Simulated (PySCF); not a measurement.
**GeB3N3H8O: excited-state calculation**

GeB3N3H8O, SMILES [GeH3][O]B1NBNBN1, computed with TDDFT WP04/def2-SVPD, vertical, gas phase, core orbitals frozen in the response (PySCF 2.14.0).

The run did not end well. The geometry comes from this level: GFN2-xTB.

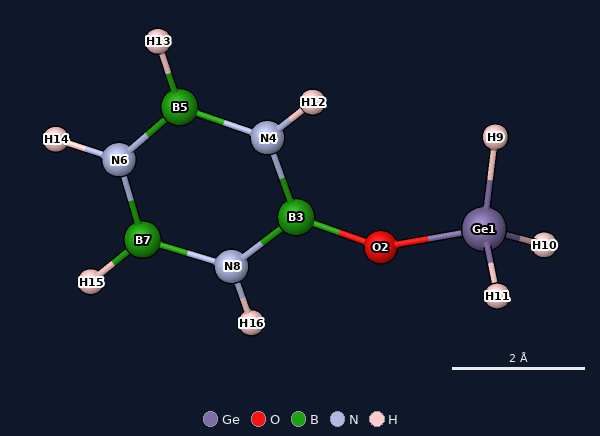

Figure 1. The structure (ball-and-stick view, seen at a tilt; atoms are numbered from 1 in the order of the input). Sticks mark near contacts. Bond lengths as drawn: B–H 1.17 Å, B–N 1.41 to 1.43 Å, B–O 1.36 Å, Ge–H 1.50 to 1.51 Å, Ge–O 1.71 Å and H–N 1.01 Å.

Input
```
{"job": {"kind": "uv", "xc": "WP04", "basis": "def2-SVPD", "nstates": 25, "ntriplets": 2, "tda": false, "scf": {"max_cycle": 8, "guess": "random"}}, "charge": 0, "multiplicity": 1}
Ge     3.058463     0.485522    -0.606054
O      1.651974    -0.304587    -0.037458
B      0.294863    -0.231803     0.078405
N     -0.486842     0.830572    -0.462165
B     -1.895046     0.885131    -0.340283
N     -2.521261    -0.178338     0.356803
B     -1.809454    -1.266877     0.922627
N     -0.404090    -1.265105     0.765412
H      2.748270     1.599121    -1.576265
H      3.845547    -0.602812    -1.272390
H      3.762762     1.024894     0.606289
H     -0.002309     1.569518    -0.950532
H     -2.511530     1.773358    -0.796383
H     -3.524341    -0.158353     0.457387
H     -2.357611    -2.131556     1.495972
H      0.143004    -2.019742     1.149673
```

The first line tells a small driver script what to run in PySCF; the rest is the geometry in Å.

Run as:
```bash
OMP_NUM_THREADS=1 python <driver script> task.json out
```

What the program printed
```
start from random orthonormal orbitals
final grid: 133824 points
cycle   1  E = -2147.9249807558  dE = -1.551e+03  |g| = 1.057e+01  |ddm| = 3.893e+04
cycle   2  E = -1868.8883060514  dE =  2.790e+02  |g| = 2.263e+01  |ddm| = 8.355e+02
cycle   3  E = -1956.0629531331  dE = -8.717e+01  |g| = 1.697e+01  |ddm| = 3.460e+02
cycle   4  E = -2049.4920866721  dE = -9.343e+01  |g| = 1.593e+01  |ddm| = 2.893e+02
cycle   5  E = -2226.4743300392  dE = -1.770e+02  |g| = 1.343e+01  |ddm| = 1.509e+02
cycle   6  E = -2241.4790588655  dE = -1.500e+01  |g| = 1.268e+01  |ddm| = 3.026e+02
cycle   7  E = -2246.9568359238  dE = -5.478e+00  |g| = 1.251e+01  |ddm| = 9.724e+01
cycle   8  E = -2246.2053974919  dE =  7.514e-01  |g| = 1.240e+01  |ddm| = 8.678e+01
SCF not converged, last energy = -2246.2053974919
```

What the run reported

```tsv
quantity	value
outcome	not converged
total energy	−2246.205397 hartree
HOMO	−12.38 eV
LUMO	−11.04 eV
dipole moment	463.76 D
hardware	1 CPU thread, shared host
wall time	20 s
peak memory	0.96 GiB
```

Some settings of this run were drawn to be unusual or wrong. The run did not converge. At least one of its steps failed, so the values that rest on that step are not results. Spin–orbit coupling is left out, which matters for the heavy atoms.

Hardware: one thread of Arm Neoverse V1. The machine was shared with other jobs.
